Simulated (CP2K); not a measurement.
**CH3B2I (SMILES IB1BC1) at GFN1-xTB**

What is the energy change on altering one bond length of CH3B2I at GFN1-xTB? 

The calculation is run with CP2K 2026.2.

3 further runs of the same task are left out: 1 that didn't finish, 2 set aside as unsound or not needed.

### 1 The system as given

The species is CH3B2I (7 atoms), meant as a singlet with charge 0. As SMILES, `IB1BC1`. Geometry: relaxed at GFN2-xTB.

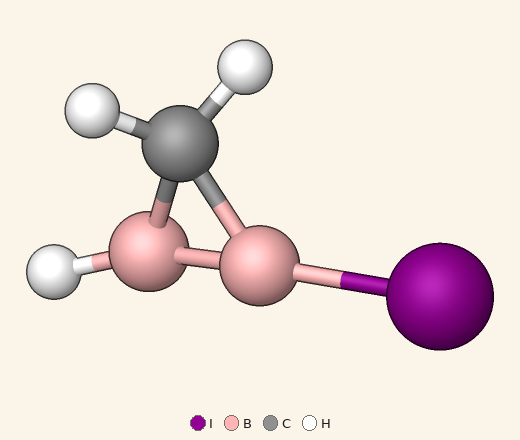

The structure, seen from a chosen angle (iodine purple, boron pink, carbon grey, hydrogen white).

### 2 Energy and gradient at GFN1-xTB

Contents of molecule.xyz:

```xyz
7

I     -2.370930    -1.575120     0.475640
B     -0.514900    -0.778790    -0.093590
B      0.989310    -0.517720    -0.174240
C      0.016370     0.690610     0.072190
H      2.057870    -0.473470    -0.621110
H     -0.557630     1.141310     0.876480
H      0.379910     1.513190    -0.535360
```

Contents of cp2k_ase.py:

```python
import numpy as np
from ase.io import read
from ase.calculators.cp2k import CP2K

atoms = read("molecule.xyz")
atoms.set_cell([12.4, 11.1, 9.5])
atoms.center()
template = """
&FORCE_EVAL
  METHOD Quickstep
  &DFT
    &QS
      METHOD XTB
      EPS_DEFAULT 1.0E-10
      &XTB
        GFN_TYPE 1
        CHECK_ATOMIC_CHARGES F
      &END XTB
    &END QS
    &POISSON
      PERIODIC NONE
      POISSON_SOLVER ANALYTIC
    &END POISSON
    &SCF
      SCF_GUESS ATOMIC
      EPS_SCF 1.0E-06
      MAX_SCF 80
      &DIAGONALIZATION
        ALGORITHM STANDARD
      &END DIAGONALIZATION
      &MIXING
        METHOD BROYDEN_MIXING
        ALPHA 0.3
        NBUFFER 8
      &END MIXING
    &END SCF
    &PRINT
      &MOMENTS
        PERIODIC F
        REFERENCE COM
        MAX_MOMENT 1
      &END MOMENTS
      &MO ON
        ENERGIES T
        OCCUPATION_NUMBERS T
        NDIGITS 6
        &EACH
          QS_SCF 0
        &END EACH
        ADD_LAST NUMERIC
      &END MO
      &HIRSHFELD OFF
      &END HIRSHFELD
    &END PRINT
  &END DFT
  &SUBSYS
  &END SUBSYS
&END FORCE_EVAL
"""
calculator = CP2K(command="cp2k.psmp -s", label="run", inp=template, basis_set=None, basis_set_file=None, potential_file=None, pseudo_potential=None, xc=None, cutoff=None, max_scf=None, charge=None, uks=False,
            force_eval_method=None, print_level="LOW", poisson_solver=None, stress_tensor=False)
atoms.calc = calculator
e = atoms.get_potential_energy()
f = atoms.get_forces()
print(f"energy = {e:.6f} eV")
print("forces (eV/angstrom):")
for s, v in zip(atoms.get_chemical_symbols(), f):
    print(f"{s:2s} {v[0]:10.5f} {v[1]:10.5f} {v[2]:10.5f}")
```

Launch:

```sh
OMP_NUM_THREADS=1 python cp2k_ase.py
```

Standard output:

```text
energy = -283.862835 eV
forces (eV/angstrom):
I    -0.72103   -0.36826    0.22441
B     0.28768   -0.47144   -0.47227
B    -0.02231   -0.25332    0.43069
C     0.21386    0.97097    0.14746
H     0.22765    0.01134   -0.25263
H     0.03073   -0.02833    0.04943
H    -0.01658    0.13905   -0.12710
```

run.out, cut to the lines that bear on the results:

```text
CP2K| version string:                                       CP2K version 2026.2
[...]
 GLOBAL| Method name                                                        CP2K
[...]
 GLOBAL| Run type                                                   ENERGY_FORCE
[...]
 *** WARNING in qs_kind_types.F:2330 :: Information provided in the input ***
 *** file regarding BASIS for KIND <I> will be ignored!                   ***
 *** WARNING in qs_kind_types.F:2330 :: Information provided in the input ***
 *** file regarding BASIS for KIND <B> will be ignored!                   ***
 *** WARNING in qs_kind_types.F:2330 :: Information provided in the input ***
 *** file regarding BASIS for KIND <C> will be ignored!                   ***
 *** WARNING in qs_kind_types.F:2330 :: Information provided in the input ***
 *** file regarding BASIS for KIND <H> will be ignored!                   ***
[...]
  *** SCF run converged in    29 steps ***
[...]
 TB_DIPOLE| Moment [Debye]         -0.06300315      -0.03594304      -0.01542064
 TB_DIPOLE| Derivative [a.u.]       0.00000000       0.00000000       0.00000000
[... 12 lines left out ...]
 ENERGY| Total FORCE_EVAL ( QS ) energy [hartree]            -10.431767695314289
[...]
```

Wall time 1.4 s (1 thread of Intel Xeon 6975P-C (Granite Rapids), shared host); peak memory 0.19 GiB.

### 3 The distorted shape at the same level

Contents of molecule.xyz:

```xyz
7

I     -2.734458    -2.397672     1.083169
B     -0.878428    -1.601342     0.513939
B      0.625782    -1.340272     0.433289
C     -0.347158    -0.131942     0.679719
H      1.694342    -1.296022    -0.013581
H     -0.921158     0.318758     1.484009
H      0.379910     1.513190    -0.535360
```

Contents of run.py:

```python
import numpy as np
from ase.io import read
from ase.calculators.cp2k import CP2K

atoms = read("molecule.xyz")
atoms.set_cell([12.4, 11.9, 10.0])
atoms.center()
cp2k_input = """
&FORCE_EVAL
  METHOD QS
  &DFT
    &QS
      METHOD XTB
      EPS_DEFAULT 1.0E-10
      &XTB
        GFN_TYPE 1
        CHECK_ATOMIC_CHARGES F
      &END XTB
    &END QS
    ! no periodic images
    &POISSON
      PERIODIC NONE
      POISSON_SOLVER ANALYTIC
    &END POISSON
    &SCF
      SCF_GUESS ATOMIC
      EPS_SCF 1.0E-06
      MAX_SCF 80
      &DIAGONALIZATION
        ALGORITHM STANDARD
      &END DIAGONALIZATION
      &MIXING
        METHOD BROYDEN_MIXING
        ALPHA 0.3
        NBUFFER 8
      &END MIXING
    &END SCF
    &PRINT
      &MOMENTS
        PERIODIC F
        REFERENCE COM
        MAX_MOMENT 1
      &END MOMENTS
      &MO ON
        ENERGIES T
        OCCUPATION_NUMBERS T
        NDIGITS 6
        &EACH
          QS_SCF 0
        &END EACH
        ADD_LAST NUMERIC
      &END MO
      &HIRSHFELD OFF
      &END HIRSHFELD
    &END PRINT
  &END DFT
  &SUBSYS
  &END SUBSYS
&END FORCE_EVAL
"""
calc = CP2K(command="cp2k.psmp -s", label="run", inp=cp2k_input, basis_set=None, basis_set_file=None, potential_file=None, pseudo_potential=None, xc=None, cutoff=None, max_scf=None, charge=None, uks=False,
            force_eval_method=None, print_level="LOW", poisson_solver=None, stress_tensor=False)
atoms.calc = calc
print("E / eV:", round(atoms.get_potential_energy(), 6))
forces = atoms.get_forces()
print(np.array2string(forces, precision=5, suppress_small=True))
print("largest force / (eV/A): %.4f" % np.linalg.norm(forces, axis=1).max())
```

Launch:

```sh
OMP_NUM_THREADS=1 python run.py
```

Standard output:

```text
E / eV: -280.174969
[[-0.6619  -0.3153   0.15346]
 [-0.26933 -0.27833 -0.31109]
 [-0.17748  1.82682  0.318  ]
 [ 1.5819   0.24183 -0.96026]
 [ 0.14603 -0.25067 -0.20903]
 [ 0.28544  0.53479 -0.48712]
 [-0.90467 -1.75914  1.49605]]
largest force / (eV/A): 2.4802
```

run.out, cut to the lines that bear on the results:

```text
CP2K| version string:                                       CP2K version 2026.2
[...]
 GLOBAL| Method name                                                        CP2K
[...]
 GLOBAL| Run type                                                   ENERGY_FORCE
[...]
 *** WARNING in qs_kind_types.F:2330 :: Information provided in the input ***
 *** file regarding BASIS for KIND <I> will be ignored!                   ***
 *** WARNING in qs_kind_types.F:2330 :: Information provided in the input ***
 *** file regarding BASIS for KIND <B> will be ignored!                   ***
 *** WARNING in qs_kind_types.F:2330 :: Information provided in the input ***
 *** file regarding BASIS for KIND <C> will be ignored!                   ***
 *** WARNING in qs_kind_types.F:2330 :: Information provided in the input ***
 *** file regarding BASIS for KIND <H> will be ignored!                   ***
[...]
  *** SCF run converged in    45 steps ***
[...]
 TB_DIPOLE| Moment [Debye]         -0.56550111      -1.02615718       0.33326761
 TB_DIPOLE| Derivative [a.u.]       0.00000000       0.00000000       0.00000000
[... 12 lines left out ...]
 ENERGY| Total FORCE_EVAL ( QS ) energy [hartree]            -10.296241107679014
[...]
```

Wall time 1.4 s (1 thread of Intel Xeon 6975P-C (Granite Rapids), shared host); peak memory 0.19 GiB.

### 4 What came out

At GFN1-xTB:

```
                                                         quantity         value
                                        first shape: total energy  -10.43177 Eh
           first shape: dipole moment (from atomic charges alone)        0.07 D
                                         first shape: HOMO energy     -10.44 eV
                                   first shape: dispersion energy  -5.70 kJ/mol
                                    distorted shape: total energy  -10.29624 Eh
       distorted shape: dipole moment (from atomic charges alone)        1.22 D
                                     distorted shape: HOMO energy     -10.60 eV
                               distorted shape: dispersion energy  -6.22 kJ/mol
energy change with the C4–H7 bond stretched from 1.085 to 2.171 Å      3.688 eV
```

What this shows: With the C4–H7 bond stretched from 1.085 to 2.171 Å the energy rises by 3.69 eV (85 kcal/mol). The first shape isn't relaxed at this level, so the change isn't measured from a minimum. The dipole (first shape) comes from point charges on the atoms alone, without atomic dipoles, so it is partial. The dipole (distorted shape) comes from point charges on the atoms alone, without atomic dipoles, so it is partial.
